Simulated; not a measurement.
C₂H₃Ge (charge +1): single-point calculation

System: C₂H₃Ge, charge +1.
Method: HF/STO-3G, UHF.

The geometry was optimised with HF/STO-3G.

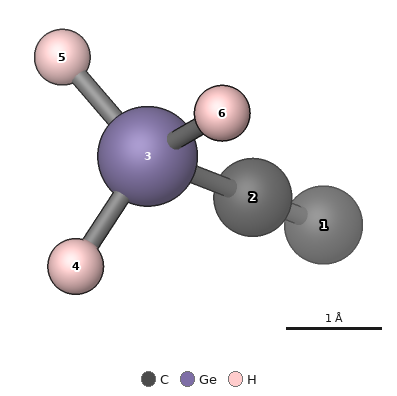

Figure 1. The input geometry (ball-and-stick view, seen at a tilt; atoms are numbered from 1 in the order of the input). Sticks mark near contacts.

## Summary

| quantity | value |
| --- | --- |
| outcome | converged |
| total energy | −2127.857239 hartree |
| basis functions | 31 |
| ⟨S²⟩ | 1.220 |
| SCF solution under orbital rotations | stable |
| hardware | 1 thread of Arm Neoverse V2, 112 GiB of memory available, shared host |
| wall time | 6.9 s |
| peak memory | 0.092 GiB |

## Remarks

⟨S²⟩ is 1.22 against 0.00 for a pure state: the solution is spin-contaminated.

## Input file
```yaml
crystal:
  periodic: [false, false, false]
  atoms:
    - {symbol: C, position_ang: [1.047615, -1.964882, 1.111028]}
    - {symbol: C, position_ang: [0.532230, -0.997001, 0.557063]}
    - {symbol: Ge, position_ang: [-0.234010, 0.442014, -0.266868]}
    - {symbol: H, position_ang: [-1.401179, 0.014232, -0.988433]}
    - {symbol: H, position_ang: [0.708152, 1.027007, -1.181224]}
    - {symbol: H, position_ang: [-0.610609, 1.414630, 0.722134]}
basis:
  gaussian:
    orbitals: STO-3G
magnetization:
  spin_polarized: true
hamiltonian:
  xc: hf
total_charge: 1
```

Launch command:
```bash
dft run input.yaml --threads 1 --pin off --max-ram 3480MiB --events-out events.jsonl --progress --plain --runs-dir runs
```

## The program's output
```
Functional definition: HF
  name "HF"
  exchange = exact_x
  correlation = 0
358 factors; integrals over basis functions are off by at most 2.8e-5 eV
mean field evaluation 1: about -57896.7155 eV, gradient 1.5e1 eV
mean field evaluation 2: about -57896.7128 eV, gradient 1.5e1 eV
mean field evaluation 4: about -57898.3233 eV, gradient 2.8e0 eV
mean field evaluation 8: about -57898.5751 eV, gradient 9.1e-3 eV
mean field evaluation 16: about -57898.6578 eV, gradient 2.3e0 eV
mean field evaluation 32: about -57901.9398 eV, gradient 3.5e-1 eV
mean field evaluation 64: about -57901.2187 eV, gradient 7.0e0 eV
mean field evaluation 96: about -57901.9446 eV, gradient 4.3e-2 eV
mean field evaluation 128: about -57901.9452 eV, gradient 2.4e-5 eV
mean field evaluation 160: about -57900.7310 eV, gradient 4.0e0 eV
mean field evaluation 192: about -57897.5796 eV, gradient 3.9e0 eV
mean field evaluation 224: about -57901.9451 eV, gradient 5.7e-2 eV
mean field evaluation 256: about -57899.5532 eV, gradient 3.4e0 eV
mean field evaluation 288: about -57900.5322 eV, gradient 1.9e-1 eV
mean field evaluation 320: about -57901.9452 eV, gradient 1.2e-2 eV
mean field evaluation 352: about -57901.9335 eV, gradient 5.0e-1 eV
mean field evaluation 384: about -57898.5732 eV, gradient 4.0e-3 eV
mean field evaluation 416: about -57901.9398 eV, gradient 3.5e-1 eV
mean field evaluation 448: about -57901.9452 eV, gradient 2.2e-7 eV
mean field evaluation 480: about -57901.7877 eV, gradient 3.1e0 eV
mean field -57901.94521506 eV, -2127.8572393055 hartree, gradient 6.8e-8 eV, S^2 1.220245; 10 other end points of the search recorded, 0 dependent functions left out
reference -57901.94521506 eV, -2127.8572393055 hartree; 23, 23 occupied and 8, 8 virtual orbitals, 358 factors
Total energy: -57901.94521506 eV, -2127.8572393055 hartree
```
